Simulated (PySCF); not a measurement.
## Electronic structure of C₈H₁₆Cl₂N₂Sn (SnCl2(pyrrolidide)2) in real space

```xyz
29

Sn    0.7715   -0.2035    0.7611
Cl    1.1689   -0.4018    3.0760
Cl    2.7976   -0.5760   -0.3826
N     0.2239    1.6265    0.1643
C     1.1727    2.7238    0.0734
C     0.3513    3.8379   -0.5963
C    -1.1226    3.4628   -0.3255
C    -1.0464    2.2109    0.5581
H     2.0615    2.4275   -0.5033
H     1.5195    3.0616    1.0721
H     0.5513    3.8670   -1.6767
H     0.6166    4.8245   -0.1893
H    -1.6865    4.2712    0.1622
H    -1.6352    3.2231   -1.2681
H    -1.0630    2.5010    1.6296
H    -1.8748    1.5054    0.3898
N    -0.6302   -1.5885    0.3149
C    -0.6650   -2.0114   -1.0838
C     0.2354   -3.2585   -1.1790
C     0.3139   -3.7832    0.2706
C    -0.6004   -2.8381    1.0662
H    -0.3657   -1.1997   -1.7656
H    -1.7098   -2.2707   -1.3384
H     1.2341   -2.9813   -1.5467
H    -0.1768   -4.0028   -1.8759
H     0.0018   -4.8338    0.3627
H     1.3457   -3.7184    0.6503
H    -1.6306   -3.2403    1.1045
H    -0.2780   -2.6773    2.1056
```

Geometry: PBE0-D3(BJ)/def2-SVP; core potentials replace the inner electrons of Sn.

Computed with PySCF 2.14.0, CAM-B3LYP/def2-SVPD, SCF density, gas phase, scalar-relativistic core potentials on the heavy atoms.

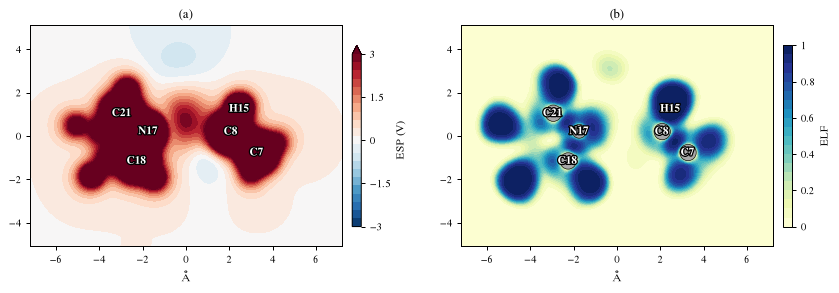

Figure 1. (a) electrostatic potential; (b) electron localisation function on the plane of atoms C7, C8 and H15. Grey discs cover the atomic cores in the ELF map.

What do the fields say about this system?

Answer.
- The section cuts through C, H and N sites.
- C–N (1.46 Å): the ELF peaks at about 0.95 between the atoms; a covalent bond.
- C–C (1.53 Å): the ELF peaks at about 0.95 between the atoms; a shared electron pair.
- C–H (1.11 Å): the ELF climbs to about 1 towards the hydrogen, as it does in any bond to H; an ordinary covalent bond to hydrogen.
- In this plane, outside the dense part of the molecule, the potential is most negative (−0.5 V) near Cl2, which lies off the plane.

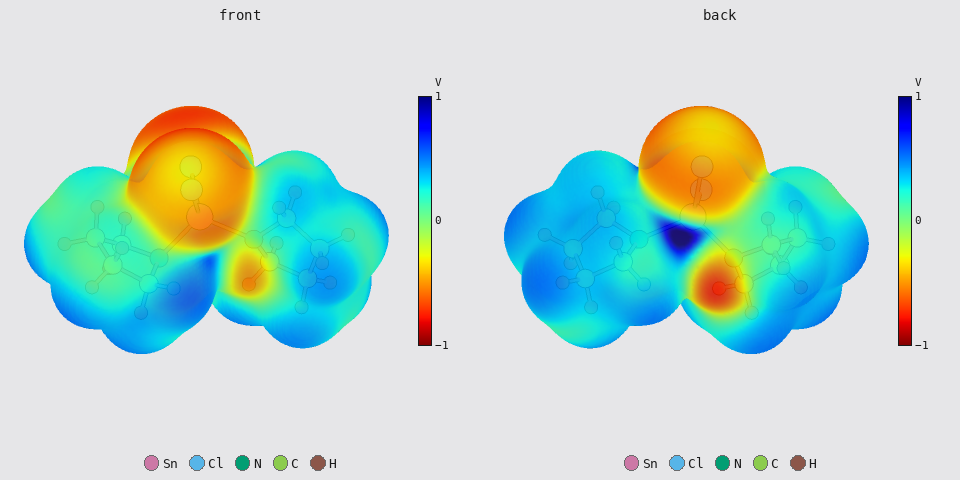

Figure 2. The molecular electrostatic potential painted on the density surface at 0.001 e/bohr³, seen from the front and from behind; red is negative and blue positive.

Where is the surface potential most negative and most positive?

Answer. The most negative region (about −0.7 V) lies over Cl2, Cl3 and N17, the most positive (about +0.9 V) over Sn1.

Run time: the TDDFT CAM-B3LYP/def2-SVPD run behind this (29 atoms in its input) took 2.3 min on 2 threads of AMD EPYC 9R45, with a peak memory of 4.2 GiB. The host was shared with other jobs, which can slow a run.
